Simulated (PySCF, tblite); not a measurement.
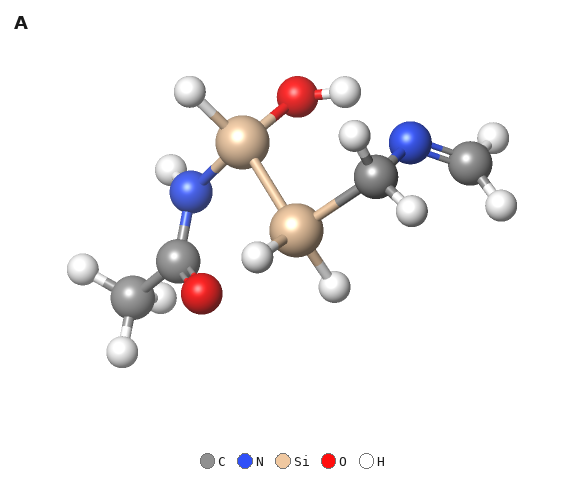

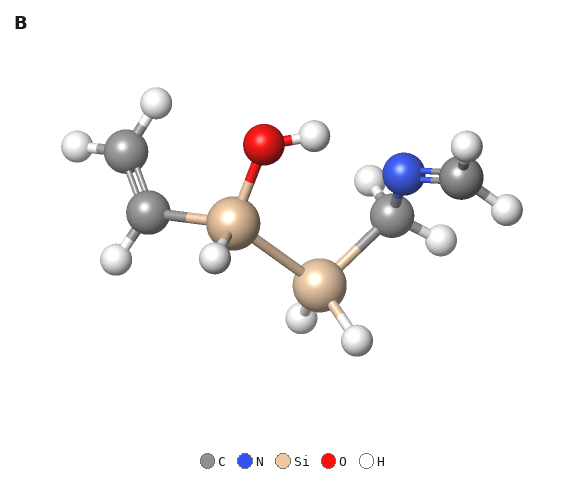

Two related species, optimised with GFN2-xTB; properties computed with PySCF 2.14.0. Both: charge 0, singlet.

> What are A and B?

A is C4H12N2O2Si2 (C=NC[SiH2][Si@@H](O)NC(C)=O), B is C4H11NOSi2 (C=C[Si@H](O)[SiH2]CN=C).

Compare them. With PBE0/pcSseg-1: dipole moment (D), HOMO–LUMO gap (eV), HOMO energy (Kohn–Sham orbital) (eV).

| quantity | A | B |
| --- | --- | --- |
| dipole moment (D) | 1.60 | 2.85 |
| HOMO–LUMO gap (eV) | 6.53 | 6.58 |
| HOMO energy (Kohn–Sham orbital) (eV) | −6.97 | −7.36 |

Each is one conformer, and GFN2-xTB frequency runs at these geometries show minima.

The geometry is semi-empirical. Around Si such bond lengths and angles can be off by a tenth of an ångström or more and by several degrees, and values that hang on the shape move with them.

Run times: 4 timed runs behind this (inputs of 19 to 22 atoms) took 0.88 to 72 s of wall time each, on one thread of Arm Neoverse V1. The hosts were shared, so the times are rough.
